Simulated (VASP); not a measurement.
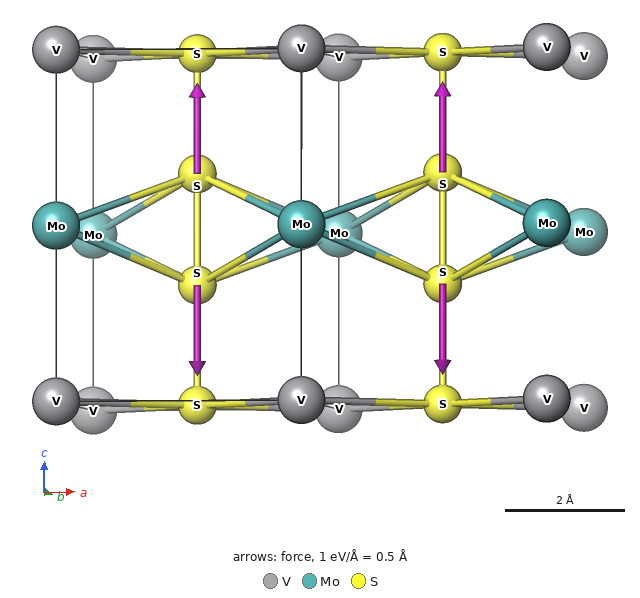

Starting geometry of solid VMoS$_{3}$ (a generated structure, set up in P4/mmm) with the computed forces as purple arrows. A ball-and-stick model of the cell of the calculation, repeated 2 × 1 × 1 with one cell outlined, seen from a free direction.

The run lets cell and atoms move.

Computed with VASP 6.6.1, Kohn-Sham DFT of a periodic cell, PBE, VASP PAW PBE potentials, recommended.

Input file:
```
  PREC = Normal
  ENCUT = 520
  EDIFF = 1E-4
  ISMEAR = 0
  SIGMA = 0.15
  LREAL = F
  LASPH = T
  NELM = 60
  ALGO = Fast
  ISIF = 3
  LWAVE = F
  LCHARG = F
  ISPIN = 2
  MAGMOM = 2 1 0 0 0
  LORBIT = 11
  LMAXMIX = 4
  GGA = PE
  IBRION = 2
  NSW = 24
  EDIFFG = -0.08
```

Launched with:
```bash
cat potpaw_PBE.64/V_sv/POTCAR potpaw_PBE.64/Mo_sv/POTCAR potpaw_PBE.64/S/POTCAR > POTCAR
mpirun -np 1 vasp_std > vasp.out
```

Q: Is this structure relaxed? If not, where do the atoms go?

A: It isn't relaxed: the largest force vector, on S atoms, is 3.09 eV/Å. Measured relative to the changing cell, the final displacements run against the starting forces (cosine between the two patterns −1.00). The energy falls by 8.819 eV per cell of the calculation in 15 geometry steps. Largest force component: 3.1 eV/Å at the start, 0.042 eV/Å at the end. Pressure: −0.08 GPa at the start and −0.19 GPa at the end. The largest moves relative to the cell, 0.071 Å, are those of S atoms. V and Mo stay in place. The drawn cell changes as follows: a = b 4.182 → 3.113 Å (−25.6 %), c 5.932 → 9.227 Å (+55.5 %); the volume changes by −13.8 %. Near-neighbour distances that change, for instance: Mo–V 2.966 → 4.613 Å, S–S 2.029 → 3.226 Å, S–S 1.875 → 2.774 Å, S–V 2.957 → 2.201 Å. Near contacts open, among them: S–S (1.87 → 2.77 Å), S–S (2.03 → 3.23 Å). Bond angles that change, for instance: Mo–S–Mo 144.8° → 115.6°, Mo–S–Mo 84.8° → 73.5°. The space group stays P4/mmm (No. 123). The volume changes by over a tenth within one run on a fixed set of plane waves, so the end point should be relaxed again from the new cell.

Limits of the set-up: only the magnetic order of this start and cell was tried (total moment 1.0 μB per cell).

Cost: the PBE cell relaxation behind this (5 atoms in its input) took 8.2 min of wall time on one MPI rank of Intel Xeon Platinum 8488C (Sapphire Rapids). The host was shared with other jobs, which can slow a run.
